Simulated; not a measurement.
In doubt: masses and optical values from hybrid runs of this build are listed as unsure (in some of the runs), which bears on the screening that GW takes from such a start.

Consider PtS2 (1T monolayer).

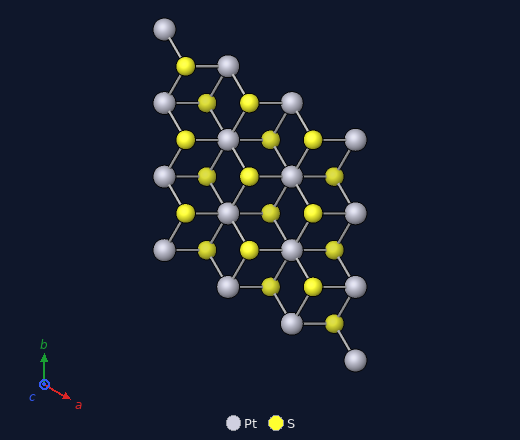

The structure (platinum light grey, sulfur yellow). 3×3×1 cells are drawn. Some periodic images of atoms are drawn too.

The cell holds 3 atoms: 1 Pt and 2 S. Cell: a = 3.538 Å, b = 3.538 Å, c = 28.100 Å, α = 90.0°, β = 90.0°, γ = 120.0°. Vacuum lies along c.

```xyz
3
Lattice="3.5380 0.0000 0.0000 -1.7690 3.0640 0.0000 0.0000 0.0000 28.1000" Properties=species:S:1:pos:R:3
Pt    0.0000    0.0000   14.0500
S     0.0000    2.0427   15.2649
S     1.7690    1.0213   12.8351
```

The structure was relaxed with PBEsol. The runs that relaxed it are not among those shown. Spin-orbit coupling is left out unless a run names it.

Gaps computed with an electronic-structure code without a self-energy: HSE06 2.67 eV, r2SCAN 2.05 eV and PBE0 3.34 eV.

**Question.** What gap should G0W0 on HSE06 give (6×6×1 mesh, 274 empty bands, screening to 54 eV, PAW set soft_1 files)?

About 3.68 eV: on its mesh the run moves the gap from 2.95 eV by +0.73 eV. Among the scalar-relativistic levels given, PBE0 is nearest (−0.34 eV). Bands and cutoff are finite, so the gap is not at the basis limit. The miss can reach some tenths of an eV and take either sign; the mesh is an error of its own. The mesh in the plane is coarse for a sheet; gap and any exciton binding can still move on denser ones. The runs have no spin polarisation. For a closed low-spin shell that is the natural state; where a d or f shell is open it is a constraint, and the gap is then not the crystal's own. With d states at the gap, one-shot GW leans hard on its start. The many-body steps are scalar-relativistic: spin-orbit coupling is not in them.

Wall times in the study that this comes from, which may hold more runs than are used here (PtS2, 3 atoms), all on 8 threads of Intel Xeon Platinum 8581C at 2.10GHz (Emerald Rapids), shared host:

| run | level | k-mesh | cutoff | empty bands | screening cutoff | frequencies | wall time |
| --- | --- | --- | --- | --- | --- | --- | --- |
| SCF and bands | HSE06 | 6×6×1 | 420 eV | – | – | – | 25 s |
| SCF and bands | r2SCAN | 9×9×1 | 500 eV | – | – | – | 2.6 s |
| G0W0 | HSE06 | 6×6×1 | 420 eV | 274 | 54 eV | contour deformation | 84 s |
| SCF and bands | PBE0 | 6×6×1 | 420 eV | – | – | – | 26 s |

[Paths, hosts, dates, memory and timing lines, banners, echoed tables and standing remarks are left out of the program output.]

[Logs are printed without paths, hosts, clocks, repeated set-up lines and the standing remarks that a program may print on its own settings, such as how far it seeks lower states.]

[Runs of the session that timed out or met a known fault of the program may be left out.]

[Cells called generated may have been cut or substituted from an entry of the Crystallography Open Database or the Materials Project.]

[Hosts, paths, dates, database ids (printed as entryN), source tags and the programs' standing remarks are cut or masked in the printed files.]
